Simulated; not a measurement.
# RbAl2W3: what a guessed cell relaxes into

Where does this trial cell of RbAl2W3 go when cell and atoms are let free?

Method: DFT PBE, scalar-relativistic, plane waves, PAW.

## Step 1: The structure to begin with

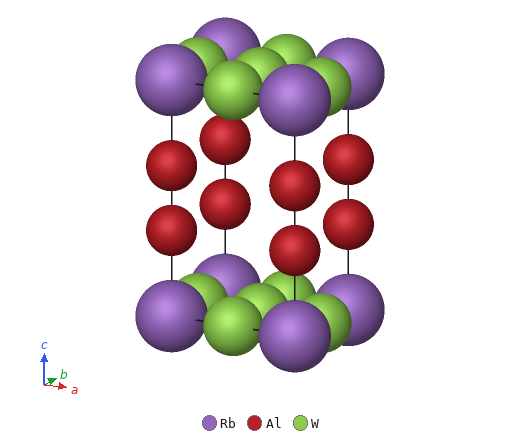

The starting structure, seen slightly off an axis (rubidium purple, aluminium red, tungsten green). Atoms on the faces are drawn again on the opposite ones.

Coordinates:

```xyz
6
Lattice="5.0525 0.0000 0.0000 -2.5262 4.3756 0.0000 0.0000 0.0000 6.6541" Properties=species:S:1:pos:R:3 pbc="T T T"
Rb    0.0000    0.0000    0.0000
Al    0.0000    0.0000    2.4145
Al    0.0000    0.0000    4.2395
W     2.5262    0.0000    0.0000
W    -1.2631    2.1878    0.0000
W     1.2631    2.1878    0.0000
```

A structure generator made this guess: random cell by space group and Wyckoff sites (P6/mmm, No. 191). Lengths come from tabulated atomic sizes and are only a guess.

## Step 2: The guess as it stands, on a coarse mesh

Input file input.yaml:

```yaml
crystal:
  lattice:
    - [5.05245914, 0.0, 0.0]
    - [-2.52622957, 4.37555797, 0.0]
    - [0.0, 0.0, 6.65406647]
  atoms:
    - { symbol: Rb, position: [0.0, 0.0, 0.0] }
    - { symbol: Al, position: [0.0, 0.0, 0.36286824] }
    - { symbol: Al, position: [0.0, 0.0, 0.63713176] }
    - { symbol: W, position: [0.5, 0.0, 0.0] }
    - { symbol: W, position: [0.0, 0.5, 0.0] }
    - { symbol: W, position: [0.5, 0.5, 0.0] }
basis:
  ecutwfc: 420
kpoints:
  mp_grid: { grid: [6, 6, 4] }
hamiltonian:
  xc: pbe
scf:
  occupations: { method: gaussian, width: 0.1 }
  lower_state_search: "off"
output:
  forces: true
  stress: true
  eigenvalues: true
```

Command:

```
dft run input.yaml --threads 1 --pin off --max-ram 2560MiB --backend cpu --events-out ev --progress --plain --runs-dir out
```

Log, cut to the lines that bear on the results:

```text
[...]
SCF converged after 8 iterations
Free energy (F): -35473.251143 eV
[...]
E sigma→0 (E₀):  -35473.238869 eV
Entropy (-TS):   -0.024547 eV (-4.091 meV/atom)
Fermi energy:    9.456691 eV
[...]
--- Forces (eV/Å), atoms counted from 1 ---
  atom   1  Rb     0.00000000     0.00000000     0.00000000
  atom   2  Al     0.00000000     0.00000000   -13.27556391
  atom   3  Al     0.00000000     0.00000000    13.27556391
  atom   4  W     -0.00000000     0.00000000     0.00000000
  atom   5  W      0.00000000    -0.00000000     0.00000000
  atom   6  W     -0.00000000     0.00000000     0.00000000
[...]
--- Stress (GPa, compression-positive) ---
       23.587361       0.000000       0.000000
        0.000000      23.587361       0.000000
        0.000000       0.000000      37.128328
  P = ⅓ Tr σ = 28.1010 GPa (281.010 kbar)
--- Band table (eV; the first three rows and the last of 21) ---
[...]
```

It took 7.1 s on 1 thread of Intel Xeon Platinum 8259CL at 2.50GHz (Skylake/Cascade Lake), shared host; peak memory 0.47 GiB.

From the probe: pressure 28.1 GPa, largest force 13.28 eV/Å, gap on this mesh none (metal). A cheap, loose relaxation comes first.

## Step 3: Rough relaxation on the coarse mesh

Edit input.yaml of step 2 so:

```diff
@@ -25 +25,6 @@
   eigenvalues: true
+relax:
+  adjacent_minimum: "off"
+  f_tol: 0.04
+  max_steps: 70
+  cell: { stress_tol: 0.4 }
```

Command:

```
dft run input.yaml --threads 1 --pin off --max-ram 2560MiB --backend cpu --events-out ev --progress --plain --runs-dir out
```

Log:

```text
Warning: RAYON_NUM_THREADS=1 ignored (pool sized by the plan → 1); use --threads N
Engine: dft, x86_64-unknown-linux-gnu
Pseudopotentials: kind: paw
Pseudopotential: Rb, paw, valence charge 9, recommended cutoff 420 eV (normal), Rb.paw
Pseudopotential: Al, paw, valence charge 3, recommended cutoff 420 eV (normal), Al.paw
Pseudopotential: W, paw, valence charge 14, recommended cutoff 420 eV (normal), W.paw
Functional definition: PBE
  parameter kappa = 0.804
  parameter beta = 0.06672455060314922
  exchange = pbe_x(kappa = kappa, mu = beta*pi^2/3)
  correlation = pbe_c(beta = beta)
Crystal: 6 atoms, lattice volume = 147.104 Å³
Basis set: ecut = 420 eV, 2885 PW (Γ), exchange–correlation on 72×72×90 points (8 copies of the dense FFT grid, shifted against one another)
Bands: 35, of which v1, the nominal top of the filled ones, is band 29 counted from 1 (28 counted from 0)
Symmetry: 24 space group operations
Space group: P6/mmm (ITA 191), of the structure as read, at distance tolerance 5.3e-5 Å
k-points: 21 of 144
Non-local potential: Rb, projectors of the file, l = 0: 3, l = 1: 2, l = 2: 2
Non-local potential: Al, projectors of the file, l = 0: 2, l = 1: 2, l = 2: 1
Non-local potential: W, projectors of the file, l = 0: 3, l = 1: 2, l = 2: 2, l = 3: 1
PAW form: soft (Blöchl's): semilocal exchange-correlation on the pseudo side does not see the compensation charge
PAW one-centre angular grid: Rb, 110 points (default); XC on 64 Gauss nodes
PAW one-centre angular grid: Al, 110 points (default); XC on 64 Gauss nodes
PAW one-centre angular grid: W, 590 points (default); XC on 64 Gauss nodes
Initial density: superposition of atomic densities (neutral atoms: chi_scale 0, normalization atom), corrected by the library's trained network
Initial wavefunctions: pseudopotential atomic-orbital guess
Functional: x = pbe(κ = 0.804, μ = 0.2195149727645171), c = pbe(β = 0.06672455060314922)
SCF iter   1: F=—  HF=-35473.534658 eV  |F-HF|=—  |Δ(HF+E_count)|=         —  Δρ=1.97e-2  dr2=1.15e0  ethr=1.77e-3  ⟨swp⟩=7.0  Hψ=3562  notcnv=0
preconditioner: auto → LDOS  [metal: Δε(μ)=0.012 eV  Ē_g=6.184 eV  σ=0.100 eV  W_gap=0.07  n_scr=22 (ndim 8)  ℏωp=17.0 eV  f_vac=0.138  D(μ)=5.34/eV (n_scr^D=40)  β→1.0]
SCF iter   2: F=—  HF=-35473.286199 eV  |F-HF|=—  |Δ(HF+E_count)|=   2.48e-1  Δρ=9.84e-3  dr2=1.64e-1  ethr=1.77e-3  ⟨swp⟩=3.0  Hψ=1361  notcnv=0  defer=20
SCF iter   3: F=—  HF=-35473.255253 eV  |F-HF|=—  |Δ(HF+E_count)|=   3.09e-2  Δρ=2.96e-3  dr2=2.48e-2  ethr=2.88e-4  ⟨swp⟩=2.0  Hψ=1168  notcnv=0  defer=20
SCF iter   4: F=—  HF=-35473.252101 eV  |F-HF|=—  |Δ(HF+E_count)|=   3.15e-3  Δρ=1.03e-3  dr2=4.16e-3  ethr=4.35e-5  ⟨swp⟩=2.0  Hψ=938  notcnv=0  defer=20
SCF iter   5: F=—  HF=-35473.251282 eV  |F-HF|=—  |Δ(HF+E_count)|=   8.19e-4  Δρ=3.01e-4  dr2=2.43e-4  ethr=7.30e-6  ⟨swp⟩=2.0  Hψ=951  notcnv=0  defer=20
SCF iter   6: F=—  HF=-35473.251246 eV  |F-HF|=—  |Δ(HF+E_count)|=   3.60e-5  Δρ=9.35e-5  dr2=1.89e-5  ethr=4.26e-7  ⟨swp⟩=2.1  Hψ=1113  notcnv=0  defer=18
SCF iter   7: F=—  HF=-35473.251143 eV  |F-HF|=—  |Δ(HF+E_count)|=   1.04e-4  Δρ=1.24e-5  dr2=2.14e-7  ethr=3.32e-8  ⟨swp⟩=2.2  Hψ=978  notcnv=0  defer=18
SCF iter   8: F=-35473.251143 eV  HF=-35473.251143 eV  |F-HF|=3.78e-10  |Δ(HF+E_count)|=   9.18e-8  Δρ=2.85e-6  dr2=1.14e-8  ethr=1.75e-10  ⟨swp⟩=11.4  Hψ=3741  notcnv=0
SCF 1 converged in 8 iterations: F = -35473.251143 eV  dr2 = 1.14e-8
relax step   1: F+E_penalty+E_count = -35473.25114268 eV  Δ(F+E_penalty+E_count) = +0.000e0 eV  max|allowed force component| = 1.328e1 eV/Å  Δτ_max = 0.0000 Å  P = +28.101 GPa  Ω = 147.104 Å³  (8 SCF iters, dr2 threshold 1.00e-7 eV, accepted)
Crystal: 6 atoms, lattice volume = 169.388 Å³
Basis set: ecut = 420 eV, 3317 PW (Γ), exchange–correlation on 72×72×90 points (8 copies of the dense FFT grid, shifted against one another)
Initial density: handed on by an earlier stage of this run
Initial wavefunctions: those handed on with the density
iter 1 solved again at ethr=8.42e-4 eV; its pass at ethr=3.10e-3 eV (dr2=4.80e-1 eV) is discarded
SCF iter   1: F=—  HF=-35477.536711 eV  |F-HF|=—  |Δ(HF+E_count)|=         —  Δρ=1.17e-2  dr2=4.78e-1  ethr=8.42e-4  ⟨swp⟩=1.0  Hψ=4169  notcnv=0
preconditioner: auto → LDOS  [metal: Δε(μ)=0.003 eV  Ē_g=5.617 eV  σ=0.100 eV  W_gap=0.02  n_scr=34 (ndim 8)  ℏωp=15.9 eV  f_vac=0.143  D(μ)=4.24/eV (n_scr^D=22)  β→1.0]
SCF iter   2: F=—  HF=-35477.422610 eV  |F-HF|=—  |Δ(HF+E_count)|=   1.14e-1  Δρ=7.15e-3  dr2=1.18e-1  ethr=8.38e-4  ⟨swp⟩=3.0  Hψ=1360  notcnv=0  defer=1
SCF iter   3: F=—  HF=-35477.404609 eV  |F-HF|=—  |Δ(HF+E_count)|=   1.80e-2  Δρ=1.19e-3  dr2=5.19e-3  ethr=2.07e-4  ⟨swp⟩=2.0  Hψ=1224  notcnv=0  defer=6
SCF iter   4: F=—  HF=-35477.404058 eV  |F-HF|=—  |Δ(HF+E_count)|=   5.51e-4  Δρ=3.84e-4  dr2=2.70e-4  ethr=9.10e-6  ⟨swp⟩=2.0  Hψ=954  notcnv=0  defer=6
SCF iter   5: F=—  HF=-35477.403964 eV  |F-HF|=—  |Δ(HF+E_count)|=   9.31e-5  Δρ=9.62e-5  dr2=3.51e-5  ethr=4.74e-7  ⟨swp⟩=2.0  Hψ=1018  notcnv=0  defer=6
SCF iter   6: F=—  HF=-35477.403963 eV  |F-HF|=—  |Δ(HF+E_count)|=   1.62e-6  Δρ=3.05e-5  dr2=1.32e-6  ethr=6.15e-8  ⟨swp⟩=2.0  Hψ=975  notcnv=0  defer=6
SCF iter   7: F=-35477.403963 eV  HF=-35477.403963 eV  |F-HF|=2.82e-8  |Δ(HF+E_count)|=   6.29e-9  Δρ=6.36e-6  dr2=5.15e-8  ethr=1.05e-9  ⟨swp⟩=9.9  Hψ=3426  notcnv=0
SCF 2 converged in 7 iterations: F = -35477.403963 eV  dr2 = 5.15e-8
relax step   2: F+E_penalty+E_count = -35477.40396284 eV  Δ(F+E_penalty+E_count) = -4.153e0 eV  max|allowed force component| = 3.392e0 eV/Å  Δτ_max = 0.1128 Å  P = +8.961 GPa  Ω = 169.388 Å³  energy of the carried Pulay correction = -5.062e-3 eV  (7 SCF iters, dr2 threshold 6.00e-7 eV, accepted)
Crystal: 6 atoms, lattice volume = 180.819 Å³
Basis set: ecut = 420 eV, 3523 PW (Γ), exchange–correlation on 72×72×90 points (8 copies of the dense FFT grid, shifted against one another)
iter 1 solved again at ethr=8.37e-5 eV; its pass at ethr=3.10e-3 eV (dr2=4.77e-2 eV) is discarded
SCF iter   1: F=—  HF=-35478.309369 eV  |F-HF|=—  |Δ(HF+E_count)|=         —  Δρ=3.98e-3  dr2=4.79e-2  ethr=8.37e-5  ⟨swp⟩=2.0  Hψ=4011  notcnv=0
preconditioner: auto → LDOS  [metal: Δε(μ)=0.078 eV  Ē_g=5.420 eV  σ=0.100 eV  W_gap=0.41  n_scr=34 (ndim 8)  ℏωp=15.4 eV  f_vac=0.152  D(μ)=5.57/eV (n_scr^D=40)  β→1.0]
SCF iter   2: F=—  HF=-35478.297967 eV  |F-HF|=—  |Δ(HF+E_count)|=   1.14e-2  Δρ=1.76e-3  dr2=7.34e-3  ethr=8.37e-5  ⟨swp⟩=2.0  Hψ=1095  notcnv=0
SCF iter   3: F=—  HF=-35478.297132 eV  |F-HF|=—  |Δ(HF+E_count)|=   8.35e-4  Δρ=4.24e-4  dr2=5.25e-4  ethr=1.29e-5  ⟨swp⟩=2.2  Hψ=1102  notcnv=0
SCF iter   4: F=—  HF=-35478.297209 eV  |F-HF|=—  |Δ(HF+E_count)|=   7.71e-5  Δρ=1.07e-4  dr2=2.36e-5  ethr=9.21e-7  ⟨swp⟩=2.0  Hψ=1027  notcnv=0
SCF iter   5: F=—  HF=-35478.297211 eV  |F-HF|=—  |Δ(HF+E_count)|=   2.07e-6  Δρ=2.39e-5  dr2=1.59e-6  ethr=4.14e-8  ⟨swp⟩=2.0  Hψ=1082  notcnv=0
SCF iter   6: F=-35478.297212 eV  HF=-35478.297212 eV  |F-HF|=1.78e-8  |Δ(HF+E_count)|=   1.65e-7  Δρ=3.91e-6  dr2=2.88e-8  ethr=1.05e-9  ⟨swp⟩=8.3  Hψ=3298  notcnv=0
SCF 3 converged in 6 iterations: F = -35478.297212 eV  dr2 = 2.88e-8
relax step   3: F+E_penalty+E_count = -35478.29721163 eV  Δ(F+E_penalty+E_count) = -8.932e-1 eV  max|allowed force component| = 1.550e0 eV/Å  Δτ_max = 0.0286 Å  P = +4.791 GPa  Ω = 180.819 Å³  energy of the carried Pulay correction = -7.394e-3 eV  (6 SCF iters, dr2 threshold 6.00e-7 eV, accepted)
[... from here on, the SCF cycles and remarks between the steps are left out ...]
relax step   4: F+E_penalty+E_count = -35478.75286749 eV  Δ(F+E_penalty+E_count) = -4.557e-1 eV  max|allowed force component| = 5.772e-1 eV/Å  Δτ_max = 0.0241 Å  P = +2.128 GPa  Ω = 191.946 Å³  energy of the carried Pulay correction = -9.515e-3 eV  (6 SCF iters, dr2 threshold 6.00e-7 eV, accepted)
relax step   5: F+E_penalty+E_count = -35478.94666856 eV  Δ(F+E_penalty+E_count) = -1.938e-1 eV  max|allowed force component| = 3.409e-1 eV/Å  Δτ_max = 0.0067 Å  P = +0.938 GPa  Ω = 200.996 Å³  energy of the carried Pulay correction = -1.114e-2 eV  (5 SCF iters, dr2 threshold 6.00e-7 eV, accepted)
relax step   6: F+E_penalty+E_count = -35478.97835178 eV  Δ(F+E_penalty+E_count) = -3.168e-2 eV  max|allowed force component| = 2.022e-1 eV/Å  Δτ_max = 0.0445 Å  P = -0.240 GPa  Ω = 209.532 Å³  energy of the carried Pulay correction = -1.260e-2 eV  (5 SCF iters, dr2 threshold 6.00e-7 eV, accepted)
relax step   7: F+E_penalty+E_count = -35478.98815846 eV  Δ(F+E_penalty+E_count) = -9.807e-3 eV  max|allowed force component| = 8.861e-4 eV/Å  Δτ_max = 0.0200 Å  P = -0.019 GPa  Ω = 207.501 Å³  energy of the carried Pulay correction = -1.226e-2 eV  (5 SCF iters, dr2 threshold 6.00e-7 eV, accepted)
relax step   8: F+E_penalty+E_count = -35479.06341523 eV  Δ(F+E_penalty+E_count) = -7.526e-2 eV  max|allowed force component| = 1.870e-2 eV/Å  Δτ_max = 0.0000 Å  P = +0.464 GPa  Ω = 207.501 Å³  stress off target by 1.12e0 GPa  SCF on the basis re-selected at this cell (its energy is not comparable with the rows above)  (6 SCF iters)
relax step   9: F+E_penalty+E_count = -35479.07813701 eV  Δ(F+E_penalty+E_count) = -1.472e-2 eV  max|allowed force component| = 5.240e-2 eV/Å  Δτ_max = 0.0039 Å  P = +0.117 GPa  Ω = 211.623 Å³  energy of the carried Pulay correction = -5.216e-4 eV  (5 SCF iters, dr2 threshold 6.00e-7 eV, accepted)
relax step  10: F+E_penalty+E_count = -35479.07915284 eV  Δ(F+E_penalty+E_count) = -1.016e-3 eV  max|allowed force component| = 1.115e-2 eV/Å  Δτ_max = 0.0066 Å  P = -0.032 GPa  Ω = 213.091 Å³  energy of the carried Pulay correction = -7.149e-4 eV  (5 SCF iters, dr2 threshold 1.72e-7 eV, accepted)
iter 1 solved again at ethr=3.31e-7 eV; its pass at ethr=3.10e-3 eV (dr2=1.89e-4 eV) is discarded
SCF iter   1: F=—  HF=-35479.078423 eV  |F-HF|=—  |Δ(HF+E_count)|=         —  Δρ=8.04e-5  dr2=1.08e-6  ethr=3.31e-7  ⟨swp⟩=4.1  Hψ=5564  notcnv=0
preconditioner: auto → LDOS  [metal: Δε(μ)=0.011 eV  Ē_g=5.121 eV  σ=0.100 eV  W_gap=0.06  n_scr=34 (ndim 8)  ℏωp=14.2 eV  f_vac=0.185  D(μ)=5.84/eV (n_scr^D=34)  β→1.0]
SCF iter   2: F=—  HF=-35479.079892 eV  |F-HF|=—  |Δ(HF+E_count)|=   1.47e-3  Δρ=7.81e-6  dr2=7.99e-7  ethr=1.89e-9  ⟨swp⟩=3.3  Hψ=1586  notcnv=0
SCF iter   3: F=—  HF=-35479.079890 eV  |F-HF|=—  |Δ(HF+E_count)|=   1.64e-6  Δρ=3.45e-6  dr2=6.82e-8  ethr=1.40e-9  ⟨swp⟩=2.0  Hψ=960  notcnv=0
SCF iter   4: F=-35479.079892 eV  HF=-35479.079892 eV  |F-HF|=3.57e-10  |Δ(HF+E_count)|=   1.83e-6  Δρ=1.05e-6  dr2=2.92e-9  ethr=6.74e-12  ⟨swp⟩=5.0  Hψ=3365  notcnv=0
SCF 11 converged in 4 iterations: F = -35479.079892 eV  dr2 = 2.92e-9
relax step  11: F+E_penalty+E_count = -35479.07989183 eV  Δ(F+E_penalty+E_count) = -7.390e-4 eV  max|allowed force component| = 1.118e-2 eV/Å  Δτ_max = 0.0000 Å  P = -0.033 GPa  Ω = 213.091 Å³  stress off target by 5.85e-2 GPa  SCF on the basis re-selected at this cell (its energy is not comparable with the rows above)  (4 SCF iters)
basis re-selected at this cell: Δ(F+E_penalty+E_count) = -7.390e-4 eV, ΔP = -0.001 GPa vs the last step (what re-selecting the basis moved, of the pressure what is left beyond the Pulay correction that the steps carried, after the strain that the cell walked since its last selection, with what the two solves' SCF thresholds leave and, on support functions, any second-order correction that the steps lacked; it is no measure of the basis error at this ecutwfc). This SCF's stress stands 5.85e-2 GPa from its target on what of the cell is left free (relax.cell.stress_tol is 4.00e-1 GPa) and its largest allowed force component is 1.12e-2 eV/Å (relax.f_tol is 4.00e-2 eV/Å): within both
SCF converged after 4 iterations
Free energy (F): -35479.079892 eV
Harris-Foulkes:  -35479.079892 eV  (|F-HF|=3.57e-10)
Internal energy: -35479.050709 eV  (E = F + TS)
E sigma→0 (E₀):  -35479.065300 eV
Entropy (-TS):   -0.029183 eV (-4.864 meV/atom)
Fermi energy:    5.570118 eV
--- Per-component energies (eV) ---
  E_band       = -1004.032799
  E_kinetic    = 1570.761508
  E_local      = -9563.389215  (includes V_loc(G=0)·N_el)
  E_nonlocal   = 207.792467
  E_hartree    = 4046.258605
  E_xc         = -996.301823
  E_vxc        = -892.234493  (∫ρ·V_xc dr)
  E_paw        = -29240.937277  (= ΣΔE_a)
  E_vpaw       = -419.481001  (= ΣTr[D̂ρ^β])
  E_aug_tail   = -0.000187  (compensation charges beyond the density's cutoff)
  E_ewald      = -1503.234788
  E_smearing   = -0.029183  (= −TS)
  E_closure    = 0.000000  (closes the sum)
  Σ components = -35479.079892   (vs F -35479.079892, Δ=0.00e0)
--- Forces (eV/Å), atoms counted from 1 ---
  atom   1  Rb    -0.00000000    -0.00000000     0.00000000
  atom   2  Al     0.00000000     0.00000000     0.01117973
  atom   3  Al     0.00000000    -0.00000000    -0.01117973
  atom   4  W     -0.00000000     0.00000000     0.00000000
  atom   5  W     -0.00000000    -0.00000000     0.00000000
  atom   6  W      0.00000000     0.00000000     0.00000000
  max |Σ_I F_I| component: 9.47e-30 eV/Å
--- Stress (GPa, compression-positive) ---
       -0.058462      -0.000000       0.000000
        0.000000      -0.058462       0.000000
        0.000000       0.000000       0.017376
  P = ⅓ Tr σ = -0.0332 GPa (-0.332 kbar)
--- Band table (eV; the first three rows and the last of 21) ---
  k-point 0: bands = ["-68.5331", "-68.4341", "-68.4341", "-33.3515", "-33.1482", "-33.1482", "-32.8013", "-32.6483", "-32.6483", "-32.5405", "-32.1437", "-32.1437", "-22.2617", "-6.7952", "-6.7952", "-6.5674", "-0.6379", "0.3066", "1.3823", "1.3823", "2.7525", "2.7869", "2.7924", "3.2395", "3.2395", "3.8569", "6.2293", "6.2293", "6.3468", "6.3468", "6.5685", "6.7007", "6.7007", "7.4836", "7.8955"]
  k-point 1: bands = ["-68.5331", "-68.4341", "-68.4341", "-33.3515", "-33.1482", "-33.1482", "-32.8013", "-32.6483", "-32.6483", "-32.5405", "-32.1437", "-32.1437", "-22.2617", "-6.7952", "-6.7952", "-6.5691", "-0.5913", "0.3697", "1.3823", "1.3823", "2.0824", "2.7866", "2.9966", "3.2290", "3.2290", "4.4559", "6.2204", "6.2368", "6.2368", "6.3468", "6.3468", "6.8799", "6.8799", "7.4836", "8.1811"]
  k-point 2: bands = ["-68.5331", "-68.4341", "-68.4341", "-33.3515", "-33.1482", "-33.1482", "-32.8013", "-32.6483", "-32.6483", "-32.5405", "-32.1437", "-32.1437", "-22.2617", "-6.7952", "-6.7952", "-6.5707", "-0.5444", "0.4645", "1.3824", "1.3824", "1.6842", "2.7862", "3.0175", "3.2187", "3.2187", "5.2366", "5.5812", "6.2443", "6.2443", "6.3468", "6.3468", "7.1599", "7.1599", "7.4836", "7.9824"]
  k-point 20: bands = ["-68.4837", "-68.4837", "-68.4341", "-33.0560", "-32.9651", "-32.9651", "-32.7252", "-32.7252", "-32.6500", "-32.6500", "-32.6486", "-32.2669", "-22.1435", "-7.4140", "-7.4140", "-6.6346", "0.7320", "2.2131", "2.5143", "2.5143", "3.1631", "3.8899", "3.8899", "4.5155", "4.6079", "4.6079", "4.6351", "4.6351", "5.5702", "5.5702", "5.5805", "6.1162", "6.1162", "6.4468", "6.4468"]
--- Relaxed structure (9 steps of the walk, 9 accepted, 2 SCFs on fresh bases) ---
  F+E_penalty+E_count = -35479.07989183 eV   max|allowed force component| = 1.118e-2 eV/Å   (the final SCF, on the basis selected at the relaxed cell)
  cell:  # Å, volume = 213.0910 Å³
    - [5.429096227983965, 0.0, 0.0]
    - [-2.7145481139919827, 4.7017352530243866, 0.0]
    - [0.0, 0.0, 8.347941288845792]
  atoms:
    - { symbol: Rb, position: [-5.187210703383881e-35, 1.5527740481136301e-34, 0.0] }
    - { symbol: Al, position: [3.3554676735321074e-35, 6.128566863125646e-35, 0.33290285370610523] }
    - { symbol: Al, position: [5.005054037900272e-36, 2.5981455529460333e-36, 0.6670971462938952] }
    - { symbol: W, position: [0.5, -1.0148050865624513e-34, 0.0] }
    - { symbol: W, position: [0.0, 0.5, 0.0] }
    - { symbol: W, position: [0.5, 0.5, 0.0] }
```

Wall time 1.8 min (1 thread of Intel Xeon Platinum 8259CL at 2.50GHz (Skylake/Cascade Lake), shared host); peak memory 0.56 GiB.

The steps of the relaxation:

```
step  energy from step 1 (eV/cell)  largest force component (eV/Å)  pressure (GPa)  volume (Å³)
   1                        0.0000                         13.2756           28.10       147.10
   2                       -4.1528                          3.3921            8.96       169.39
   3                       -5.0461                          1.5504            4.79       180.82
   4                       -5.5017                          0.5772            2.13       191.95
   5                       -5.6955                          0.3409            0.94       201.00
   6                       -5.7272                          0.2022           -0.24       209.53
   7                       -5.7370                          0.0009           -0.02       207.50
   8                       -5.8123                          0.0187            0.46       207.50
   9                       -5.8270                          0.0524            0.12       211.62
  10                       -5.8280                          0.0111           -0.03       213.09
  11                       -5.8287                          0.0112           -0.03       213.09
```

Step 1 is the start. Steps 8, 11 each repeat the geometry before them on a plane-wave basis chosen anew, so the energy can jump there without any move.

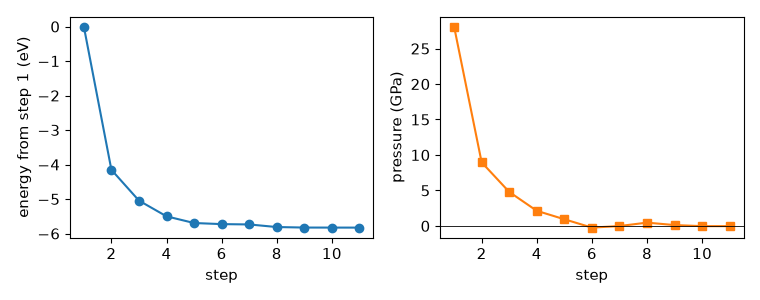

Energy and pressure along the relaxation.

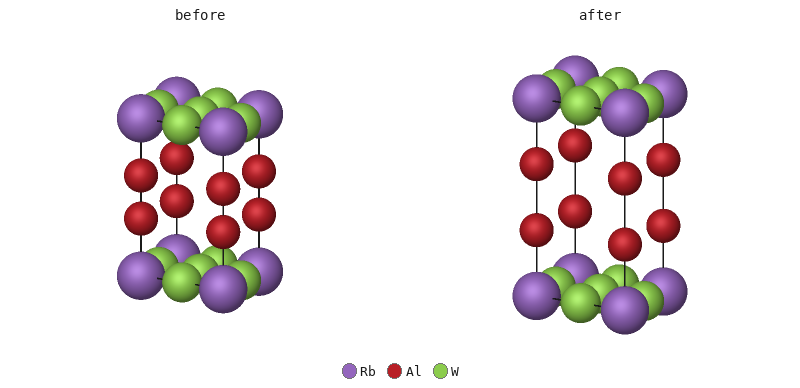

The structure before (left) and after (right) the relaxation, drawn at the same scale.

|  | before | after | change |
| --- | --- | --- | --- |
| a (Å) | 5.052 | 5.429 | +7.5 % |
| b (Å) | 5.052 | 5.429 | +7.5 % |
| c (Å) | 6.654 | 8.348 | +25.5 % |
| volume (Å³/atom) | 24.52 | 35.52 | +44.9 % |
| shortest distance (Å) | 1.825 | 2.715 | +48.7 % |
| space group (0.01 Å) | P6/mmm | P6/mmm | same |

The run keeps the 24 symmetry operations of the start, so it could not have lowered the symmetry.

[end of part 1 of 2]
